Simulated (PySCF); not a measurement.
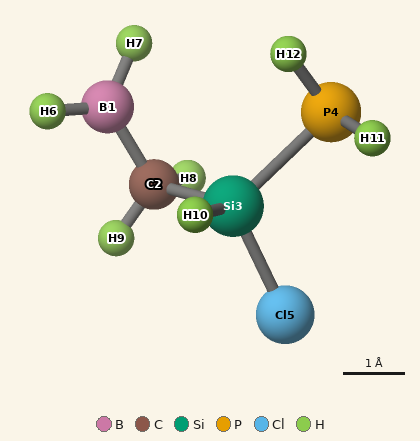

**Figure 1.** The structure (ball-and-stick view, seen at a tilt; atoms are numbered from 1 in the order of the input).

# Spin–spin coupling calculation, with input and output: CH7BClPSi

System: CH7BClPSi.
Method: PBE0/def2-TZVP indirect spin-spin coupling, non-relativistic, gas phase (PySCF 2.14.0).

The geometry comes from this level: GFN2-xTB. It belongs to a series of runs on one base structure; here: PBE0/def2-TZVP; grid level 1. Figures and captions count atoms from 1; the log counts them from 0 in places.

Input
```
{"job": {"kind": "j", "xc": "PBE0", "basis": "def2-TZVP", "grid": 1}, "charge": 0, "multiplicity": 1}
B     -1.662416     0.880754    -0.140227
C     -1.130069    -0.557178    -0.364072
Si     0.596398    -0.685144     0.458797
P      2.056893     0.523561    -0.750405
Cl     1.205875    -2.620172     0.366418
H     -2.333050     1.126346     0.785968
H     -1.346170     1.739554    -0.869846
H     -0.982497    -0.800282    -1.417217
H     -1.752752    -1.334450     0.076183
H      0.531795    -0.354005     1.888579
H      3.119258     0.345186     0.122507
H      1.697933     1.735145    -0.182712
```

The first line tells a small driver script what to run in PySCF; the rest is the geometry in Å.

Machine: 1 CPU thread, shared host.

Run as:
```bash
OMP_NUM_THREADS=1 python <driver script> task.json out
```

What the program printed
```
final grid: 46808 points
cycle   1  E = -1157.7819090044  dE =  2.050e-01  |g| = 3.879e-01  |ddm| = 2.514e+00
cycle   2  E = -1157.7765599622  dE =  5.349e-03  |g| = 4.129e-01  |ddm| = 6.334e-01
cycle   3  E = -1157.8197028558  dE = -4.314e-02  |g| = 4.348e-02  |ddm| = 3.337e-01
cycle   4  E = -1157.8201660696  dE = -4.632e-04  |g| = 1.611e-02  |ddm| = 4.874e-02
cycle   5  E = -1157.8202358855  dE = -6.982e-05  |g| = 3.047e-03  |ddm| = 1.699e-02
cycle   6  E = -1157.8202377785  dE = -1.893e-06  |g| = 1.476e-03  |ddm| = 3.564e-03
cycle   7  E = -1157.8202383533  dE = -5.748e-07  |g| = 2.211e-04  |ddm| = 1.250e-03
cycle   8  E = -1157.8202383657  dE = -1.234e-08  |g| = 7.452e-05  |ddm| = 2.295e-04
cycle   9  E = -1157.8202383672  dE = -1.578e-09  |g| = 1.455e-05  |ddm| = 7.524e-05
cycle  10  E = -1157.8202383673  dE = -5.957e-11  |g| = 3.162e-06  |ddm| = 1.564e-05
converged SCF energy = -1157.8202383673

Indirect spin-spin couplings (Hz)
  i      j    bonds     total        FC       PSO       DSO        SD
  0 B    1 C    1     42.897    45.598    -2.930     0.178     0.050
  0 B    2 Si   2     -2.590    -1.620    -0.571    -0.030    -0.368
  0 B    3 P    3     -0.541    -0.495    -0.041     0.002    -0.007
  0 B    5 H    1    120.859   121.575    -1.728     0.458     0.553
  0 B    6 H    1    118.336   119.056    -1.745     0.489     0.535
  0 B    7 H    2     -6.630    -5.943    -0.415    -0.308     0.036
  0 B    8 H    2     -6.792    -6.030    -0.446    -0.342     0.026
  0 B    9 H    3      0.376     0.249     0.039     0.051     0.038
  0 B   11 H    4      0.719     0.576    -0.101     0.250    -0.006
  1 C    2 Si   1    -19.954   -21.845     2.850    -0.116    -0.842
  1 C    3 P    2     15.841    16.313    -0.470    -0.010     0.008
  1 C    5 H    2      3.655     4.232    -0.452    -0.125         -
  1 C    6 H    2      4.000     4.575    -0.470    -0.105         -
  1 C    7 H    1    117.943   115.341     1.736     0.866         -
  1 C    8 H    1    119.406   116.861     1.700     0.845         -
  1 C    9 H    2      8.892     9.057    -0.001    -0.164         -
  1 C   10 H    3      4.261     4.475     0.157    -0.371         -
  1 C   11 H    3     -0.707    -0.695     0.017    -0.029         -
  2 Si   3 P    1     24.219    22.731    10.032    -0.100    -8.445
  2 Si   5 H    3      0.813     0.852    -0.085     0.015     0.030
  2 Si   6 H    3      0.919     0.990    -0.090    -0.005     0.025
  2 Si   7 H    2     11.873    11.601     0.457    -0.036    -0.148
  2 Si   8 H    2      9.927     9.747     0.352    -0.016    -0.155
  2 Si   9 H    1   -193.761  -194.020     1.102    -0.423    -0.420
  2 Si  10 H    2      7.335     7.158     0.335    -0.041    -0.117
  2 Si  11 H    2      4.691     4.639     0.250    -0.050    -0.148
  3 P    5 H    4     -0.487    -0.369     0.198    -0.228    -0.089
  3 P    6 H    4      1.070     0.947     0.099     0.157    -0.133
  3 P    7 H    3      3.560     3.740    -0.180     0.120    -0.119
  3 P    8 H    3      7.889     8.170     0.174    -0.522     0.066
  3 P    9 H    2     -4.974    -3.857    -0.513    -0.365    -0.238
  3 P   10 H    1    160.971   153.659     7.015     0.458    -0.161
  3 P   11 H    1    158.239   150.504     7.392     0.460    -0.116
  5 H    6 H    2      3.304     3.971     1.344    -2.012         -
  5 H    7 H    3      6.814     7.416     1.333    -1.936         -
  5 H    8 H    3      6.261     6.246     0.156    -0.141         -
  5 H    9 H    4      0.383     0.157    -0.222     0.448         -
  5 H   10 H    5     -0.348    -0.040     0.546    -0.854         -
  5 H   11 H    5      0.181     0.078     0.006     0.097         -
  6 H    7 H    3      5.145     5.085     0.120    -0.061         -
  6 H    8 H    3      8.677     9.307     1.356    -1.987         -
  6 H    9 H    4     -0.200    -0.053     0.397    -0.544         -
  6 H   11 H    5      0.829     0.353    -0.801     1.276         -
  7 H    8 H    2     -7.356    -7.729     2.347    -1.974         -
  7 H    9 H    3      5.107     5.967     1.399    -2.259         -
  7 H   10 H    4     -0.582     0.023     0.804    -1.409         -
  8 H    9 H    3      0.072     0.169     0.239    -0.336         -
  8 H   10 H    4      0.869     1.430     0.934    -1.495         -
  8 H   11 H    4     -0.743    -0.399     0.832    -1.175         -
  9 H   10 H    3      2.276     2.182    -0.100     0.194         -
  9 H   11 H    3      1.625     1.477    -0.161     0.309         -
 10 H   11 H    2    -11.051   -11.173     0.951    -0.828         -
```

Summary

- outcome: converged
- total energy: −1157.820238 hartree
- HOMO: −7.73 eV
- LUMO: −1.75 eV
- dipole moment: 0.75 D
- wall time: 47 s
- peak memory: 0.88 GiB

Settings chosen away from the usual ones: PBE0/def2-TZVP; grid level 1.

Hardware: one thread of Arm Neoverse V1. The machine was shared with other jobs.
